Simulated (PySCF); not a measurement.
Atomic calculation, with input and output: Bh⁶⁹⁺

System: Bh⁶⁹⁺, configuration 1s2 2s2 2p6 3s2 3p6 3d10 4s2 4p6 4d2, multiplicity 3.
Method: unrestricted PBE0, even-tempered 17s14p8d4f3g, spin-free X2C-1e, Gaussian nucleus (PySCF).

## Input file
```python
from pyscf import gto, scf, dft, mp, cc
mol = gto.M(atom="Bh 0 0 0", charge=69, spin=2, symmetry="D2h",
            basis=gto.etbs([(0, 17, 12, 2.5), (1, 14, 16, 2.5), (2, 8, 16, 2.5), (3, 4, 66, 2.7), (4, 3, 98, 2.7)]),
            nucmod="G")
mf = dft.UKS(mol, xc="PBE0").sfx2c1e()
mf.irrep_nelec = {'Ag': (7, 6), 'B1g': (2, 1), 'B2g': (1, 1), 'B3g': (1, 1), 'B1u': (3, 3), 'B2u': (3, 3), 'B3u': (3, 3)}
mf.kernel()
```

The script is an equivalent of what the driver set up; the driver started from orbitals of its own, so the log can be shorter than this script's would be, and it computed the properties (radii, ⟨L²⟩, response) afterwards. It held the occupations shell by shell, which the script's counts by irreducible representation don't always enforce.

## Log (extracts)
```
damping factor = 0
level_shift factor = 0
DIIS = <class 'pyscf.scf.diis.CDIIS'>
diis_start_cycle = 1
diis_space = 10
diis_damp = 0
SCF conv_tol = 1e-09
SCF conv_tol_grad = None
number electrons alpha = 20  beta = 18
XC functionals = PBE0
    C. Adamo and V. Barone.,  J. Chem. Phys. 110, 6158 (1999)
    M. Ernzerhof and G. E. Scuseria.,  J. Chem. Phys. 110, 5029 (1999)
cycle= 1 E= -37327.7934852349  delta_E= -0.0336  |g|= 0.062  |ddm|= 0.0304
cycle= 2 E= -37327.7934868945  delta_E= -1.66e-06  |g|= 0.00122  |ddm|= 0.000625
cycle= 3 E= -37327.7934868965  delta_E= -1.96e-09  |g|= 8.36e-05  |ddm|= 2.26e-05
cycle= 4 E= -37327.7934868964  delta_E= 5.82e-11  |g|= 5.86e-06  |ddm|= 2.13e-06
converged SCF energy = -37327.7934868964  <S^2> = 2.0000325  2S+1 = 3.0000216
```

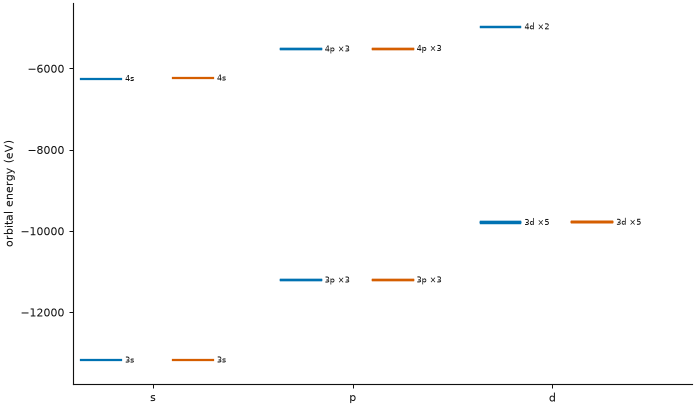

Figure 1. Orbital energies of the mean field, from the top down to −13.19 keV, by angular momentum, α spin at the left of each column and β at the right; ×n counts the orbitals under one label. The highest filled orbital is 4d α at −4975 eV, the lowest empty one d α at −4948 eV.

## Results in brief

| quantity | value |
| --- | --- |
| outcome | converged |
| total energy | −37327.7935 hartree |
| ⟨S²⟩ | 2.000 |
| ⟨L²⟩ | 12.00 |
| SCF iterations | 4 |
| hardware | 1 CPU thread, shared host |
| CPU time | 5.3 s (integrals apart) |
